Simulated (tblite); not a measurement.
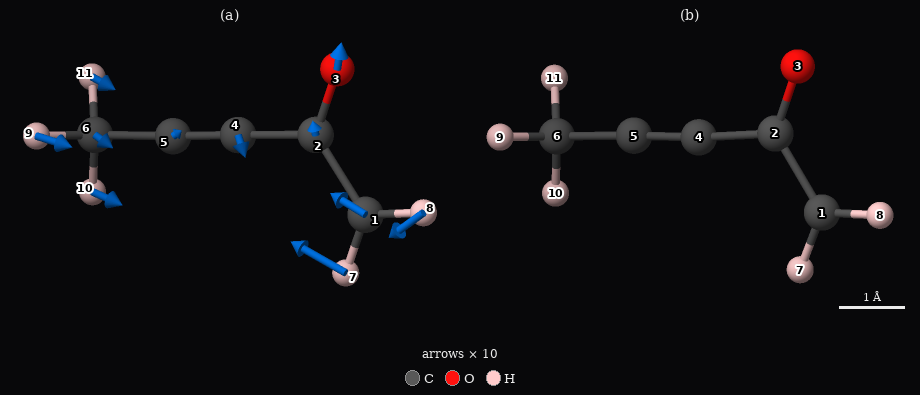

The structure of C$_{5}$H$_{5}$O (multiplicity 2) before (left) and after (right) a relaxation, at one scale. The blue arrows give the displacements, 10 times their true length.

The picture is a ball-and-stick view, seen from a free direction.

The calculation used tblite 0.8.0, GFN2-xTB geometry optimisation, gas phase. 

Q: Summarise the run.

A: The atom that moves furthest after the best rigid fit is H7 (0.11 Å). By element the largest moves are H 0.11 Å, C 0.07 Å, O 0.05 Å. Among the contacts that change: C1–C2 1.461 → 1.422 Å, C2–O3 1.209 → 1.233 Å, C5–C6 1.456 → 1.441 Å, C6–H10 1.101 → 1.090 Å. Bond angles that change, for instance: C1–C2–C4 119.1° → 114.5°, C2–C4–C5 179.1° → 176.2°, O3–C2–C4 119.4° → 121.9°. The energy falls by 2.11 kcal/mol in 38 geometry steps. Cost: 0.08 s on 1 thread of AMD EPYC 9B45 (shared host).
